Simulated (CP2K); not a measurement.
Consider chloroketene at its PBE geometry (Å).

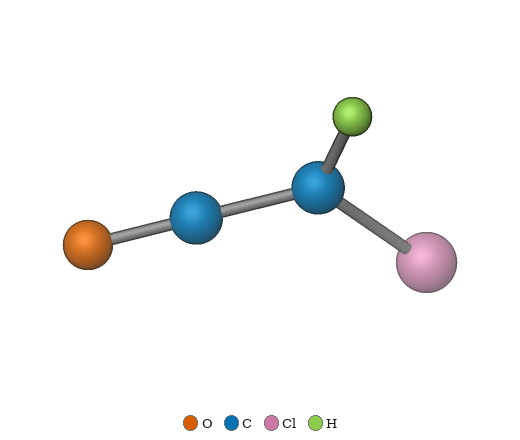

The molecule (oxygen orange, carbon blue, chlorine pink, hydrogen green).

```xyz
5

O     1.9988   -0.1763   -0.2665
C     0.8469   -0.0095   -0.0922
C    -0.4481    0.1777    0.1014
Cl   -1.5613   -1.1264   -0.1798
H    -0.8363    1.1346    0.4371
```

Method: CP2K XAS_TDP, all-electron GAPW, PBEh(45%), aug-pc-2, TDA, GW2X-corrected core level, ZORA, spin–orbit coupling.

Q: Predict the bright core excitations at the Cl L₂,₃ edge.

Leading lines: Cl4 200.99 eV. The leading line of an atom is its first one with 35 % of the strongest within 2.5 eV of its lowest line over the strength cut. Core ionisation energies at this level: Cl4 206.75/206.90/208.33 eV; the 2p½ level lies 1.51 eV above the 2p3/2 pair.

The first six lines of each atom with a strength over 0.0003:

| atom | energy (eV) | states | strength, one atom | above the computed threshold |
| --- | --- | --- | --- | --- |
| Cl4 (bonded to C) | 200.99 | 2 | 0.0075 |  |
|  | 202.50 | 2 | 0.0054 |  |
|  | 204.23 | 1 | 0.0004 |  |
|  | 204.27 | 1 | 0.0008 |  |
|  | 204.35 | 1 | 0.0032 |  |
|  | 205.11 | 2 | 0.0019 |  |

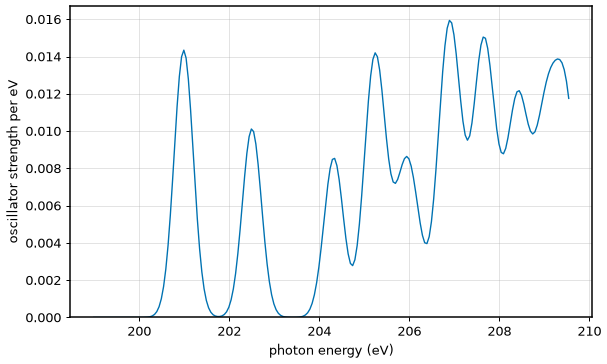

All atoms added, broadened by 0.5 eV.

Lines are vertical, at one geometry, with no vibrational structure. GW2X ionisation energies and lines can be off by 1 to 2 eV either way, and a good line position may hide errors that cancel. Rydberg lines, and the discretised continuum above threshold, depend on the basis and the box.

Cost of the run (CP2K, core-level spectrum, PBEh(45%), all-electron, C2HClO, 5 atoms, basis aug-pc-2): 44 s of wall time on 2 threads of Arm Neoverse V1, shared host.

[Banner, clock and machine lines of the logs are left out without a mark of their own.]

[Logs are printed without paths, hosts, clocks, repeated set-up lines and the standing remarks that a program may print on its own settings, such as how far it seeks lower states.]

[Hosts, paths, dates, database ids (printed as entryN), source tags and the programs' standing remarks are cut or masked in the printed files.]
